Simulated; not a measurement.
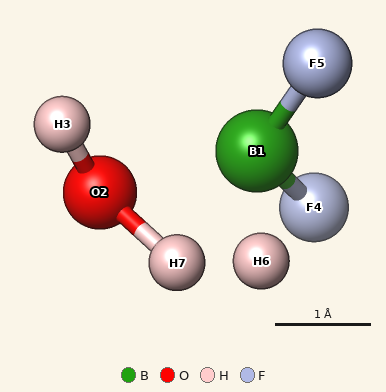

*The input geometry (ball-and-stick view, seen at a tilt; atoms are numbered from 1 in the order of the input).*

Run report: BH3OF2, geometry relaxation

- system: BH3OF2
- method: RKS CAM-B3LYP-D4/def2-mTZVP

The input holds or restrains some coordinates. It belongs to a series of runs on one base structure; here: pulled along the bonds that form and break, towards end A. Figures and captions count atoms from 1; the log counts them from 0 in places.

The input:
```yaml
crystal:
  periodic: [false, false, false]
  atoms:
    - { symbol: B, position_ang: [0.0, 0.0, 0.0] }
    - { symbol: O, position_ang: [0.0, 0.0, 1.76] }
    - { symbol: H, position_ang: [-0.9095, -0.2814, 2.0971] }
    - { symbol: F, position_ang: [1.1431, 0.0, -0.66] }
    - { symbol: F, position_ang: [-1.1431, 0.0, -0.66] }
    - { symbol: H, position_ang: [0.0668, 1.4124, 0.4698] }
    - { symbol: H, position_ang: [0.0544, 1.1498, 1.3187] }
basis:
  gaussian: { orbitals: def2-mTZVP }
hamiltonian:
  xc: cam_b3lyp
  dispersion: d4
relax:
  f_tol: 0.15
  max_steps: 25
  restrain:
    - { distance: [0, 5], at: 2.39, k: 30.0 }
    - { distance: [6, 1], at: 2.21, k: 30.0 }
    - { distance: [0, 1], at: 1.41, k: 30.0 }
    - { distance: [6, 5], at: 0.66, k: 30.0 }
```

Run on 2 threads of Intel Xeon @ 2.50GHz (Skylake/Cascade Lake), 12 GiB of memory available, shared host.

Launched with:
```bash
dft run input.yaml --threads 2 --pin off --max-ram 3072MiB --backend cpu --events-out ev --progress --plain --runs-dir out
```

Log:
```
The last accepted step is kept in [file] (removed where the run ends without a failure and the disk answers)
Engine: dft, x86_64-unknown-linux-gnu
Functional definition: CAM-B3LYP
  parameter alpha = 0.19
  parameter beta = 0.46
  parameter omega = 0.33/bohr
  parameter ac = 0.81
  exchange = (1 - alpha - beta)*b88_x + beta*b88_x_sr(omega) + alpha*exact_x + beta*exact_x_lr(omega)
  correlation = (1 - ac)*vwn5_c + ac*lyp_c
744 factors; their error is unknown
269 factors; integrals over basis functions are off by at most 8.9e-7 eV
mean field evaluation 1: about -8202.2180 eV, gradient 6.0e1 eV
mean field evaluation 2: about -8197.3738 eV, gradient 8.2e1 eV
mean field evaluation 4: about -8207.4976 eV, gradient 3.5e0 eV
mean field evaluation 8: about -8207.5169 eV, gradient 2.7e-2 eV
mean field evaluation 16: about -8207.5276 eV, gradient 2.6e-5 eV
mean field -8207.52762364 eV, -301.6210769067 hartree, gradient 2.6e-5 eV, S^2 0.000000; 0 other end points of the search recorded, 0 dependent functions left out
the calculation of the forces begins
reference -8207.52772539 eV, -301.6210806460 hartree; 17, 17 occupied and 73, 73 virtual orbitals, 744 factors
relax step   1: F+E_penalty+E_count = -8207.58894736 eV  Δ(F+E_penalty+E_count) = +0.000e0 eV  max|allowed force component| = 3.907e0 eV/Å  E_restraint = 29.09675748 eV  max|allowed force component, restraints' pulls added| = 3.078e1 eV/Å  Δτ_max = 0.0000 Å  (27 SCF iters, accepted)
  distance B 0 - H 5 = 1.4900 Å
  distance H 6 - O 1 = 1.2328 Å
  distance B 0 - O 1 = 1.7600 Å
  distance H 6 - H 5 = 0.8887 Å
these checks for a lower state are left out or cut short: starts, cluster_reference, orbital_swaps, neighbouring_geometries, increment
744 factors; their error is unknown
269 factors; integrals over basis functions are off by at most 1.0e-6 eV
mean field -8208.50119291 eV, -301.6568549175 hartree, gradient 2.4e-5 eV, S^2 0.000000; 0 other end points of the search recorded, 0 dependent functions left out
the calculation of the forces begins
reference -8208.50129535 eV, -301.6568586820 hartree; 17, 17 occupied and 73, 73 virtual orbitals, 744 factors
relax step   2: F+E_penalty+E_count = -8208.56637836 eV  Δ(F+E_penalty+E_count) = -9.774e-1 eV  max|allowed force component| = 3.259e0 eV/Å  E_restraint = 13.73026091 eV  max|allowed force component, restraints' pulls added| = 2.207e1 eV/Å  Δτ_max = 0.1947 Å  (36 SCF iters, accepted)
  distance B 0 - H 5 = 1.7872 Å
  distance H 6 - O 1 = 1.5284 Å
  distance B 0 - O 1 = 1.6826 Å
  distance H 6 - H 5 = 0.7745 Å
these checks for a lower state are left out or cut short: starts, cluster_reference, orbital_swaps, neighbouring_geometries, increment
744 factors; their error is unknown
269 factors; integrals over basis functions are off by at most 1.2e-6 eV
mean field evaluation 32: about -8209.5572 eV, gradient 1.7e-5 eV
mean field -8209.55718894 eV, -301.6956620560 hartree, gradient 1.7e-5 eV, S^2 0.000000; 0 other end points of the search recorded, 0 dependent functions left out
the calculation of the forces begins
reference -8209.55729335 eV, -301.6956658929 hartree; 17, 17 occupied and 73, 73 virtual orbitals, 744 factors
relax step   3: F+E_penalty+E_count = -8209.62201754 eV  Δ(F+E_penalty+E_count) = -1.056e0 eV  max|allowed force component| = 3.840e0 eV/Å  E_restraint = 3.53054903 eV  max|allowed force component, restraints' pulls added| = 1.119e1 eV/Å  Δτ_max = 0.1948 Å  (36 SCF iters, accepted)
  distance B 0 - H 5 = 2.0762 Å
  distance H 6 - O 1 = 1.8665 Å
  distance B 0 - O 1 = 1.5462 Å
  distance H 6 - H 5 = 0.6781 Å
these checks for a lower state are left out or cut short: starts, cluster_reference, orbital_swaps, neighbouring_geometries, increment
744 factors; their error is unknown
269 factors; integrals over basis functions are off by at most 8.9e-7 eV
mean field -8210.60249176 eV, -301.7340762261 hartree, gradient 2.0e-5 eV, S^2 0.000000; 0 other end points of the search recorded, 0 dependent functions left out
the calculation of the forces begins
reference -8210.60259696 eV, -301.7340800919 hartree; 17, 17 occupied and 73, 73 virtual orbitals, 744 factors
relax step   4: F+E_penalty+E_count = -8210.66713422 eV  Δ(F+E_penalty+E_count) = -1.045e0 eV  max|allowed force component| = 1.910e0 eV/Å  E_restraint = 0.18756783 eV  max|allowed force component, restraints' pulls added| = 3.495e0 eV/Å  Δτ_max = 0.1980 Å  (34 SCF iters, accepted)
  distance B 0 - H 5 = 2.3017 Å
  distance H 6 - O 1 = 2.1601 Å
  distance B 0 - O 1 = 1.3749 Å
  distance H 6 - H 5 = 0.6915 Å
these checks for a lower state are left out or cut short: starts, cluster_reference, orbital_swaps, neighbouring_geometries, increment
744 factors; their error is unknown
269 factors; integrals over basis functions are off by at most 7.7e-7 eV
mean field -8210.92247594 eV, -301.7458354278 hartree, gradient 2.0e-5 eV, S^2 0.000000; 0 other end points of the search recorded, 0 dependent functions left out
the calculation of the forces begins
reference -8210.92257991 eV, -301.7458392483 hartree; 17, 17 occupied and 73, 73 virtual orbitals, 744 factors
relax step   5: F+E_penalty+E_count = -8210.98696565 eV  Δ(F+E_penalty+E_count) = -3.198e-1 eV  max|allowed force component| = 1.477e0 eV/Å  E_restraint = 0.05805198 eV  max|allowed force component, restraints' pulls added| = 2.023e0 eV/Å  Δτ_max = 0.2000 Å  (33 SCF iters, accepted)
  distance B 0 - H 5 = 2.3646 Å
  distance H 6 - O 1 = 2.2198 Å
  distance B 0 - O 1 = 1.3849 Å
  distance H 6 - H 5 = 0.7100 Å
these checks for a lower state are left out or cut short: starts, cluster_reference, orbital_swaps, neighbouring_geometries, increment
744 factors; their error is unknown
269 factors; integrals over basis functions are off by at most 9.9e-7 eV
mean field -8211.00862765 eV, -301.7490014447 hartree, gradient 2.4e-5 eV, S^2 0.000000; 0 other end points of the search recorded, 0 dependent functions left out
the calculation of the forces begins
reference -8211.00873253 eV, -301.7490052988 hartree; 17, 17 occupied and 73, 73 virtual orbitals, 744 factors
relax step   6: F+E_penalty+E_count = -8211.07301360 eV  Δ(F+E_penalty+E_count) = -8.605e-2 eV  max|allowed force component| = 1.346e0 eV/Å  E_restraint = 0.05886085 eV  max|allowed force component, restraints' pulls added| = 3.302e-1 eV/Å  Δτ_max = 0.0862 Å  (29 SCF iters, accepted)
  distance B 0 - H 5 = 2.3972 Å
  distance H 6 - O 1 = 2.2220 Å
  distance B 0 - O 1 = 1.3734 Å
  distance H 6 - H 5 = 0.7089 Å
these checks for a lower state are left out or cut short: starts, cluster_reference, orbital_swaps, neighbouring_geometries, increment
744 factors; their error is unknown
269 factors; integrals over basis functions are off by at most 1.0e-6 eV
mean field -8211.01397726 eV, -301.7491980391 hartree, gradient 2.0e-5 eV, S^2 0.000000; 0 other end points of the search recorded, 0 dependent functions left out
the calculation of the forces begins
reference -8211.01408216 eV, -301.7492018941 hartree; 17, 17 occupied and 73, 73 virtual orbitals, 744 factors
relax step   7: F+E_penalty+E_count = -8211.07827795 eV  Δ(F+E_penalty+E_count) = -5.264e-3 eV  max|allowed force component| = 1.191e0 eV/Å  E_restraint = 0.05746035 eV  max|allowed force component, restraints' pulls added| = 5.466e-2 eV/Å  Δτ_max = 0.0312 Å  (29 SCF iters, accepted)
  distance B 0 - H 5 = 2.3978 Å
  distance H 6 - O 1 = 2.2219 Å
  distance B 0 - O 1 = 1.3740 Å
  distance H 6 - H 5 = 0.7083 Å
744 factors; their error is unknown
269 factors; integrals over basis functions are off by at most 1.0e-6 eV
mean field evaluation 64: about -8211.0096 eV, gradient 1.3e-1 eV
```

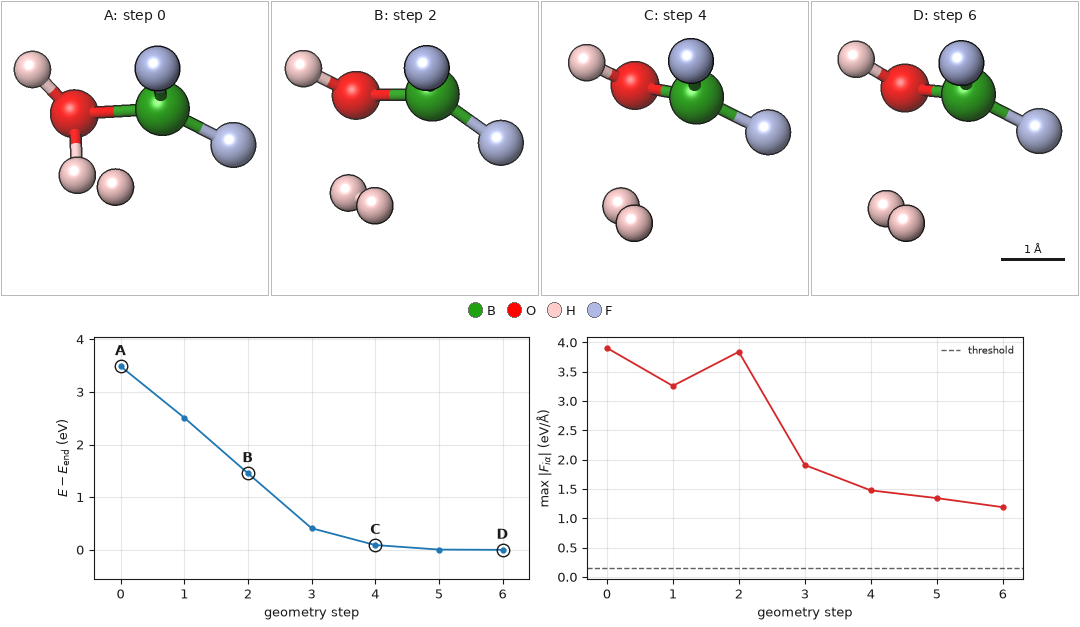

*Frames of the restrained relaxation (ball-and-stick view, seen at a tilt) above the curves, on which the letters mark them (the first geometry is step 0 here and step 1 in the log).*

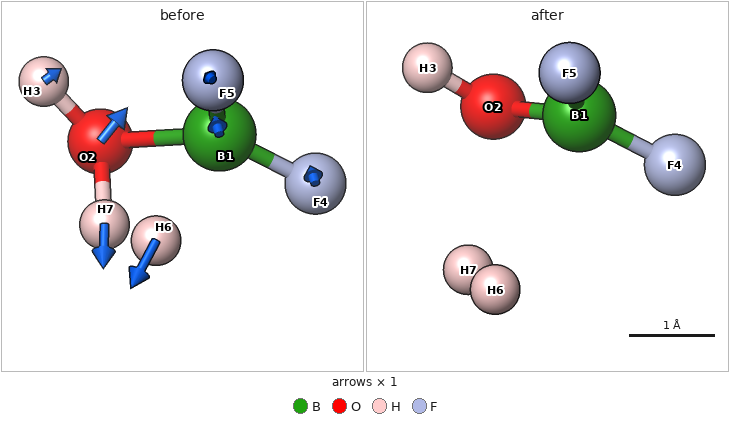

*Before (left) and after (right) the restrained relaxation, at one scale (ball-and-stick view, seen at a tilt). The blue arrows give the displacements, at true length.*

The energy falls by 3.489 eV in 6 geometry steps. Largest force component: 3.9 eV/Å at the start, 1.2 eV/Å at the end. The largest move after the best rigid fit is that of H6, 0.70 Å. Largest moves by element: H 0.70 Å, O 0.53 Å, B 0.30 Å, F 0.29 Å. Distances before and after: O2–H7 1.233 → 2.222 Å, B1–O2 1.760 → 1.374 Å, H6–H7 0.889 → 0.708 Å, O2–H3 1.010 → 0.966 Å. Among the angles that change: B1–O2–H3 109.5° → 113.1°. (Atoms are counted from 1 in the order of the input.)

```
mean field -8211.01397726 eV, -301.7491980391 hartree, gradient 2.0e-5 eV, S^2 0.000000; 1 other end points of the search recorded, 0 dependent functions left out
the calculation of the forces begins
reference -8211.01408216 eV, -301.7492018941 hartree; 17, 17 occupied and 73, 73 virtual orbitals, 744 factors
Total energy: -8211.07838285 eV, -301.7515649010 hartree
Atom 0 at    -0.030593    -0.257899     0.151324 Å, force    -0.035060    -0.357200     1.070852 eV/Å
Atom 1 at    -0.009095    -0.467753     1.509046 Å, force    -0.066018    -0.172103    -1.070926 eV/Å
Atom 2 at    -0.889596    -0.477247     1.905265 Å, force     0.015692    -0.022200    -0.007608 eV/Å
Atom 3 at     1.104232    -0.244811    -0.515278 Å, force    -0.004491    -0.001042     0.003723 eV/Å
Atom 4 at    -1.166336    -0.093776    -0.515561 Å, force     0.042140    -0.019754     0.024554 eV/Å
Atom 5 at     0.052665     2.096540     0.597636 Å, force    -0.184748     0.989757    -1.190848 eV/Å
Atom 6 at     0.150423     1.725746     1.193167 Å, force     0.232487    -0.417459     1.170255 eV/Å
Dipole moment:    -0.308524     0.009119     0.267717 e Å
```

Trajectory as extended XYZ (Å, eV, eV/Å), 7 frames, from step=1 to step=7:
```
7
Properties=species:S:1:pos:R:3:forces:R:3 step=1 energy=-8207.58895
B     0.0000    0.0000    0.0000    0.2870   3.9074   2.0477
O     0.0000    0.0000    1.7600   -1.6089  -3.4337  -0.6875
H    -0.9095   -0.2814    2.0971    1.5472   0.4127  -0.4601
F     1.1431    0.0000   -0.6600    0.0850  -1.5776   0.4028
F    -1.1431    0.0000   -0.6600   -0.1799  -1.3000   0.4736
H     0.0668    1.4124    0.4698    0.0930   1.8933  -1.3211
H     0.0544    1.1498    1.3187   -0.2234   0.0979  -0.4554
7
Properties=species:S:1:pos:R:3:forces:R:3 step=2 energy=-8208.56638
B    -0.0036   -0.1178    0.0340   -0.1637   1.3619   3.0238
O    -0.0091   -0.1608    1.7161   -0.5561  -2.5767  -3.2594
H    -0.9110   -0.2897    2.0991    0.7591  -0.1396  -0.7485
F     1.1380   -0.0210   -0.6474   -0.9085  -0.8898   1.1913
F    -1.1416   -0.0174   -0.6480    0.6502  -0.7522   0.8488
H     0.0759    1.5972    0.5305    0.0766   1.6957  -0.2387
H     0.0631    1.2903    1.2414    0.1424   1.3005  -0.8173
7
Properties=species:S:1:pos:R:3:forces:R:3 step=3 energy=-8209.62202
B    -0.0142   -0.2697    0.0915   -0.1211   2.0264   2.5221
O    -0.0128   -0.3324    1.6363   -0.8273  -1.3562  -3.8405
H    -0.9084   -0.2961    2.0839    1.2582  -0.2233  -1.2420
F     1.1163   -0.0260   -0.6180   -1.1491  -1.2706   1.6235
F    -1.1282   -0.0214   -0.6285    0.7257  -1.0615   1.1512
H     0.0826    1.7484    0.5693    0.0387   2.1324  -2.6176
H     0.0765    1.4779    1.1911    0.0750  -0.2471   2.4032
7
Properties=species:S:1:pos:R:3:forces:R:3 step=4 energy=-8210.66713
B    -0.0327   -0.3317    0.1537    0.1614   1.8393  -0.5138
O    -0.0262   -0.4916    1.5192   -0.9958  -0.2995  -0.6434
H    -0.8716   -0.3044    2.0235    1.2808  -0.5152  -1.2132
F     1.0949   -0.0899   -0.5684   -0.7748  -1.0913   1.3613
F    -1.1265   -0.0719   -0.5981    0.2783  -0.7975   1.0093
H     0.0898    1.9264    0.5822    0.0084   1.2836  -1.9104
H     0.0838    1.6439    1.2134    0.0417  -0.4193   1.9101
7
Properties=species:S:1:pos:R:3:forces:R:3 step=5 energy=-8210.98697
B    -0.0209   -0.2129    0.1778    0.1069  -1.4423   1.0865
O    -0.0037   -0.5224    1.5276   -0.2143   0.5498  -1.4771
H    -0.9052   -0.4032    1.8529   -0.0139  -0.2449   0.3745
F     1.0887   -0.2080   -0.5186    0.3929   0.2027   0.0029
F    -1.1603   -0.1384   -0.4890   -0.3142   0.3600  -0.0071
H     0.0302    2.1086    0.6243   -0.2898   1.0562  -1.0392
H     0.1829    1.6572    1.1506    0.3325  -0.4815   1.0594
7
Properties=species:S:1:pos:R:3:forces:R:3 step=6 energy=-8211.07301
B    -0.0236   -0.2652    0.1516    0.0194  -0.3058   1.3456
O    -0.0046   -0.4772    1.5084   -0.2163  -0.1620  -0.9387
H    -0.8968   -0.4525    1.8876    0.2149  -0.0741  -0.0217
F     1.1000   -0.2344   -0.5215    0.2641  -0.0539  -0.1152
F    -1.1606   -0.0965   -0.4945   -0.3302   0.0167  -0.2568
H     0.0556    2.0887    0.5980   -0.1613   0.9773  -1.1658
H     0.1417    1.7179    1.1960    0.2094  -0.3983   1.1526
7
Properties=species:S:1:pos:R:3:forces:R:3 step=7 energy=-8211.07828
B    -0.0306   -0.2579    0.1513   -0.0351  -0.3572   1.0709
O    -0.0091   -0.4678    1.5090   -0.0660  -0.1721  -1.0709
H    -0.8896   -0.4772    1.9053    0.0157  -0.0222  -0.0076
F     1.1042   -0.2448   -0.5153   -0.0045  -0.0010   0.0037
F    -1.1663   -0.0938   -0.5156    0.0421  -0.0198   0.0246
H     0.0527    2.0965    0.5976   -0.1847   0.9898  -1.1908
H     0.1504    1.7257    1.1932    0.2325  -0.4175   1.1703
```

Key numbers:

```json
{"quantity": "outcome", "value": "converged under the restraints of the input"}
{"quantity": "total energy", "value": "−8211.0784 eV"}
{"quantity": "mean-field energy", "value": "−8211.0141 eV"}
{"quantity": "largest force (length of the vector) at the end, held atoms and coordinates included", "value": "1.559 eV/Å"}
{"quantity": "wall time", "value": "19 s (CPU time 35 s)"}
{"quantity": "peak memory", "value": "0.19 GiB"}
```
